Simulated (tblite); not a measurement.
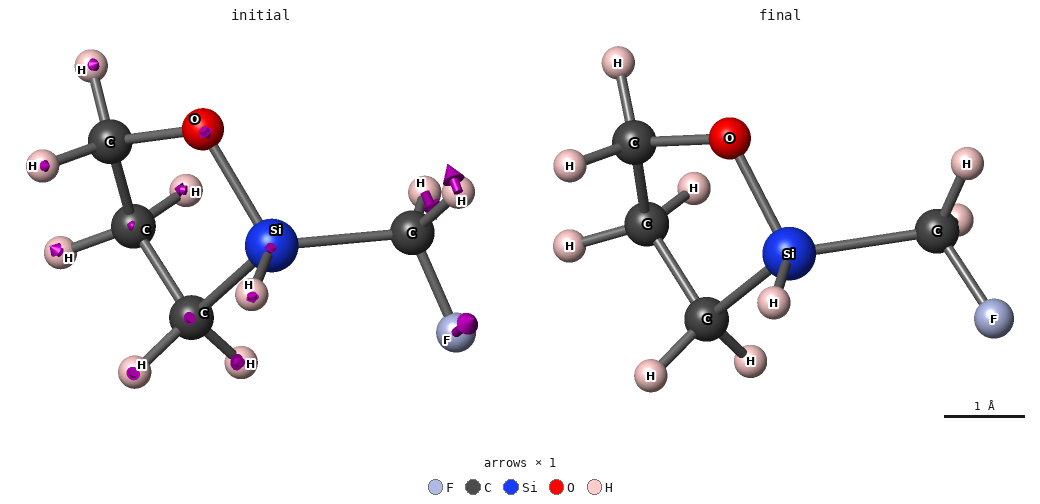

The structure of C$_{4}$H$_{9}$FOSi before (left) and after (right) a relaxation, at one scale. The purple arrows give the displacements, at their true length.

A ball-and-stick model, seen at a tilt.

All numbers below come from GFN2-xTB geometry optimisation, gas phase in tblite. 

> Describe what moved and what it gained.

The largest move after the best rigid fit is that of the F atom, 0.66 Å. Largest moves by element: F 0.66 Å, H 0.42 Å, O 0.16 Å, C 0.13 Å, Si 0.13 Å. Some distances before and after: C–Si 1.828 → 1.910 Å, O–Si 1.703 → 1.636 Å, C–O 1.449 → 1.409 Å, H–Si 1.485 → 1.463 Å. Among the angles between lasting bonds that change: C–Si–O 113.9° → 107.7°, C–Si–C 113.2° → 118.1°, C–Si–H 114.2° → 110.2°. Among other motions, torsion angles change about C–Si by about 25°. Over 88 geometry steps the energy falls by 5.49 kcal/mol. The run took 0.83 s on 1 thread of AMD EPYC 7R43 64-Core Processor (shared host).
